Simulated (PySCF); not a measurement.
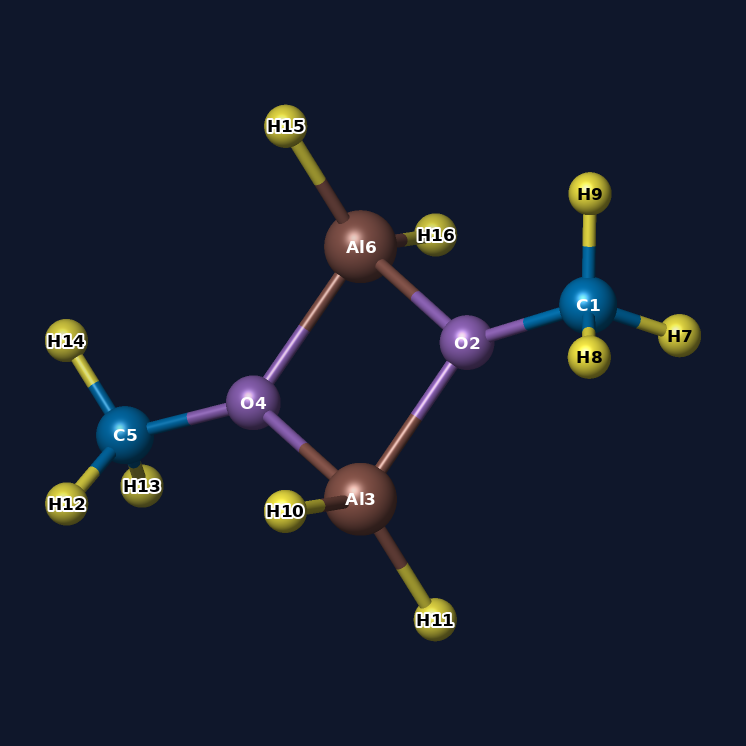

The computed structure is the end point of a GFN2-xTB optimisation. No frequency run is at hand to confirm it as a minimum. Electric field gradients from the ground-state density, B3LYP/pcJ-1 (PySCF 2.14.0), non-relativistic apart from any core potentials.

Give the largest field-gradient component, the quadrupole coupling constant and the asymmetry for 17O at O2 (Q = −25.6 mb), 27Al at Al3 (Q = 146.6 mb).

```
atom  V_zz (a.u.)  e²qQ/h (MHz)     η
  O2        1.640         −9.87  0.61
 Al3       −0.762         −26.3  0.81
```

The geometry is semi-empirical. Around Al such bond lengths and angles can be off by a tenth of an ångström or more and by several degrees, and values that hang on the shape move with them.

The B3LYP/pcJ-1 indirect spin-spin coupling run behind this (16 atoms in its input) took 55 s on one thread (processor not recorded).
